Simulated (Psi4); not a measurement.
# triplet C2HF3 at 3 levels

We compute a comparison of 3 runs (U-wB97X-V/def2-SVPD, UHSE06/def2-SVPD, UTPSSh/def2-SVPD) of triplet C2HF3. 

Program for the calculation: Psi4 1.11.

1 further run of the same task is left out (set aside as unsound or not needed).

**1. The structure to begin with**

C2HF3: 6 atoms, total charge 0, spin state triplet. SMILES of the parent species: `FC=C(F)F`. The shape is that of a PBE0-D4/def2-TZVP optimisation. That shape belongs to the parent species and isn't relaxed for this state.

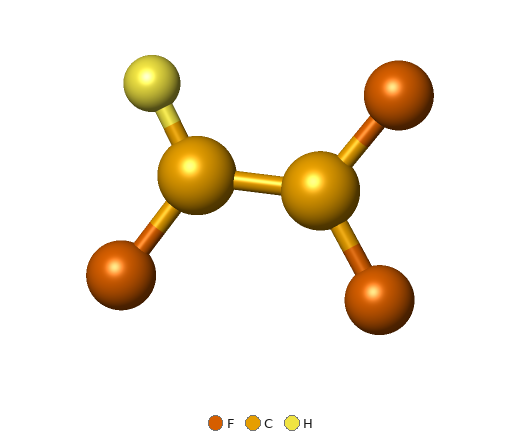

The structure, seen from a chosen angle (fluorine orange, carbon amber, hydrogen yellow).

**2. The energy at U-wB97X-V/def2-SVPD (run 1)**

File c2hf3.py:

```python
import psi4

psi4.set_memory('1600 MB')
psi4.set_num_threads(1)
psi4.set_output_file('output.dat', False)

m = psi4.geometry("""
0 3
F     -1.67429735    -1.46567158     2.47913170
C     -0.66764024     0.34317426     1.04615238
C      0.64760914    -0.22922378    -0.99512978
F      1.09188375    -2.52108362    -1.80525537
F      1.67335248     1.48721446    -2.46250211
H     -0.99135032     2.26464779     1.65048680
units au
symmetry c1
""")

psi4.set_options({
    'basis': 'def2-SVPD',
    'reference': 'uks',
    'puream': True,
    'e_convergence': 1e-09,
    'd_convergence': 1e-08,
    'scf_type': 'pk',
    'dft_radial_points': 99,
    'dft_spherical_points': 590,
    'maxiter': 200,
})

result, w = psi4.energy('WB97X-V', return_wfn=True)
print('E =', round(result, 9))
```

Started as:

```bash
python c2hf3.py
```

output.dat:

```text
[...]
  Running in c1 symmetry.
[...]
  Nuclear repulsion =  173.973934946271527
[...]
  Multiplicity = 3
[...]
  Nalpha       = 21
  Nbeta        = 19
[...]
    Number of basis functions: 117
[...]
   @UKS iter   1:  -375.68307595322449   -1.25902e-01   2.77786e-03 DIIS/ADIIS
[...]
   @UKS iter  14:  -375.73059222118849   -4.26326e-12   5.16562e-09 DIIS
[...]
   @S^2 Observed:                2.005729298E+00
[...]
  @UKS Final Energy:  -375.73059222118849
   => Energetics <=
    Nuclear Repulsion Energy =            173.9739349462715268
    One-Electron Energy =                -864.7437679360609764
    Two-Electron Energy =                 345.2987769817714252
    DFT Exchange-Correlation Energy =     -30.4236450208457363
    Empirical Dispersion Energy =           0.0000000000000000
    VV10 Nonlocal Energy =                  0.1641088076752473
    Total Energy =                       -375.7305922211884877
[...]
 Multipole Moments:
 ------------------------------------------------------------------------------------
     Multipole            Electronic (a.u.)      Nuclear  (a.u.)        Total (a.u.)
 ------------------------------------------------------------------------------------
 L = 1.  Multiply by 2.5417464519 to convert [e a0] to [Debye]
 Dipole X            :          0.6970203           -0.7984015           -0.1013811
 Dipole Y            :         -1.4116778            1.8358430            0.4241652
 Dipole Z            :         -1.1453471            1.3244476            0.1791005
 Magnitude           :                                                    0.4714566
[...]
```

The script printed:

```text
E = -375.730592221
```

It took 2.9 min on 1 thread of Intel Xeon Platinum 8259CL at 2.50GHz (Skylake/Cascade Lake), shared host; peak memory 0.89 GiB.

**3. Energy and gradient at UHSE06/def2-SVPD (run 2)**

File calc.py:

```python
import psi4

psi4.set_memory(1600000000)
psi4.set_num_threads(1)
psi4.core.set_output_file('run.log', False)

molecule = psi4.geometry("""
0 3
F
C 1 1.332299
C 2 1.320226 1 120.77303
F 3 1.307647 2 125.15623 1 -0.00329
F 3 1.312476 4 111.93406 2 179.99605
H 2 1.079582 3 122.82721 4 -179.99264
units angstrom
symmetry c1
""")

psi4.set_options({
    'reference': 'uks',
    'puream': True,
    'e_convergence': 1e-09,
    'd_convergence': 1e-08,
    'scf_type': 'pk',
    'dft_radial_points': 99,
    'dft_spherical_points': 590,
    'maxiter': 200,
})

energy_value, wavefunction = psi4.gradient('hse06/def2-SVPD', return_wfn=True)
psi4.oeprop(wavefunction, 'MAYER_INDICES', 'LOWDIN_CHARGES', 'MULLIKEN_CHARGES')
print('gradient / Eh bohr^-1')
print(energy_value.np.round(6))
print(f'energy = {wavefunction.energy():.10f} Eh')
```

Started as:

```bash
python calc.py
```

run.log:

```text
[...]
  Running in c1 symmetry.
[...]
  Nuclear repulsion =  173.973909180387977
[...]
  Multiplicity = 3
[...]
  Nalpha       = 21
  Nbeta        = 19
[...]
    Number of basis functions: 117
[...]
   @UKS iter   1:  -375.44533569062179    8.17254e-02   3.35682e-03 DIIS/ADIIS
[...]
   @UKS iter  13:  -375.52094083566163   -8.46967e-12   7.79780e-09 DIIS
[...]
   @S^2 Observed:                2.007521077E+00
[...]
  @UKS Final Energy:  -375.52094083566163
   => Energetics <=
    Nuclear Repulsion Energy =            173.9739091803879774
    One-Electron Energy =                -864.9439132171614801
    Two-Electron Energy =                 348.0923871803136080
    DFT Exchange-Correlation Energy =     -32.6433239792017602
    Empirical Dispersion Energy =           0.0000000000000000
    VV10 Nonlocal Energy =                  0.0000000000000000
    Total Energy =                       -375.5209408356616336
[...]
  -Total Gradient:
     Atom            X                  Y                   Z
    ------   -----------------  -----------------  -----------------
       1       -0.000001891892     0.008748072599    -0.007415395888
       2        0.000018944649    -0.195165603375     0.104070863509
       3       -0.000022418741     0.192606865120    -0.101698096754
       4        0.000004859822     0.010331674680     0.013493732370
       5        0.000007345353    -0.011846515310    -0.008551678723
       6       -0.000006831273    -0.004674861618     0.000091620172
[...]
```

Standard output:

```text
gradient / Eh bohr^-1
[[-2.00000e-06  8.74800e-03 -7.41500e-03]
 [ 1.90000e-05 -1.95166e-01  1.04071e-01]
 [-2.20000e-05  1.92607e-01 -1.01698e-01]
 [ 5.00000e-06  1.03320e-02  1.34940e-02]
 [ 7.00000e-06 -1.18470e-02 -8.55200e-03]
 [-7.00000e-06 -4.67500e-03  9.20000e-05]]
energy = -375.5209408357 Eh
```

It took 1.8 min on 1 thread of Intel Xeon Platinum 8259CL at 2.50GHz (Skylake/Cascade Lake), shared host; peak memory 0.88 GiB.

**4. Energy and forces at UTPSSh/def2-SVPD (run 3)**

File c2hf3.in:

```
memory 1600 MB

molecule geom {
  0 3
  F
  C 1 1.332299
  C 2 1.320226 1 120.77303
  F 3 1.307647 2 125.15623 1 -0.00329
  F 3 1.312476 4 111.93406 2 179.99605
  H 2 1.079582 3 122.82721 4 -179.99264
  symmetry c1
}

set {
  basis                def2-SVPD
  reference            uks
  puream               true
  e_convergence        1e-09
  d_convergence        1e-08
  scf_type             pk
  dft_radial_points    99
  dft_spherical_points 590
  maxiter              200
}

e, wfn = gradient('tpssh', return_wfn=True)
oeprop(wfn, 'MULLIKEN_CHARGES', 'WIBERG_LOWDIN_INDICES', 'LOWDIN_CHARGES', title='TPSSH')
```

Started as:

```bash
psi4 -n 1 c2hf3.in c2hf3.out
```

c2hf3.out:

```text
[...]
  Running in c1 symmetry.
[...]
  Nuclear repulsion =  173.973909180387977
[...]
  Multiplicity = 3
[...]
  Nalpha       = 21
  Nbeta        = 19
[...]
    Number of basis functions: 117
[...]
   @UKS iter   1:  -375.76087478625760    1.06097e-01   3.68796e-03 DIIS/ADIIS
[...]
   @UKS iter  15:  -375.85346151172882   -1.13687e-13   7.64534e-09 DIIS
[...]
   @S^2 Observed:                2.008072776E+00
[...]
  @UKS Final Energy:  -375.85346151172882
   => Energetics <=
    Nuclear Repulsion Energy =            173.9739091803879774
    One-Electron Energy =                -865.0157814932938436
    Two-Electron Energy =                 353.6901832283092517
    DFT Exchange-Correlation Energy =     -38.5017724271321811
    Empirical Dispersion Energy =           0.0000000000000000
    VV10 Nonlocal Energy =                  0.0000000000000000
    Total Energy =                       -375.8534615117288240
[...]
  -Total Gradient:
     Atom            X                  Y                   Z
    ------   -----------------  -----------------  -----------------
       1       -0.000002247850     0.008347035802     0.003400634319
       2        0.000020216102    -0.196737182069     0.094573599802
       3       -0.000023924095     0.184100799562    -0.096173680303
       4        0.000005563973     0.020809989752     0.017717604787
       5        0.000007699187    -0.011127543071    -0.019798653989
       6       -0.000007292588    -0.005393716469     0.000272517524
[...]
```

Run time: 2.7 min. Hardware: 1 thread of Intel Xeon Platinum 8259CL at 2.50GHz (Skylake/Cascade Lake), shared host; peak memory 0.69 GiB.

**5. Overview of the runs**

```csv
run,level,task,energy (Eh),dipole moment (D),HOMO energy (eV),⟨S²⟩,wall time
1,U-wB97X-V/def2-SVPD,energy,-375.730592,1.20,-5.45,2.006,2.9 min
2,UHSE06/def2-SVPD,gradient,-375.520941,1.19,-2.80,2.008,1.8 min
3,UTPSSh/def2-SVPD,gradient,-375.853462,1.14,-2.41,2.008,2.7 min
```

**6. Summary of results**

```
                                 quantity          value
                      run 3: total energy  -375.85346 Eh
                     run 3: dipole moment         1.14 D
run 3: HOMO energy (highest over α and β)       -2.41 eV
                              run 3: ⟨S²⟩          2.008
          run 3: largest force on an atom    11.225 eV/Å
```

What this shows: The dipole moment (its size) runs from 1.14 D (UTPSSh/def2-SVPD) to 1.20 D (U-wB97X-V/def2-SVPD). Totals of different functionals can't be ranked against each other. All runs together took 7.4 min, the longest 2.9 min.
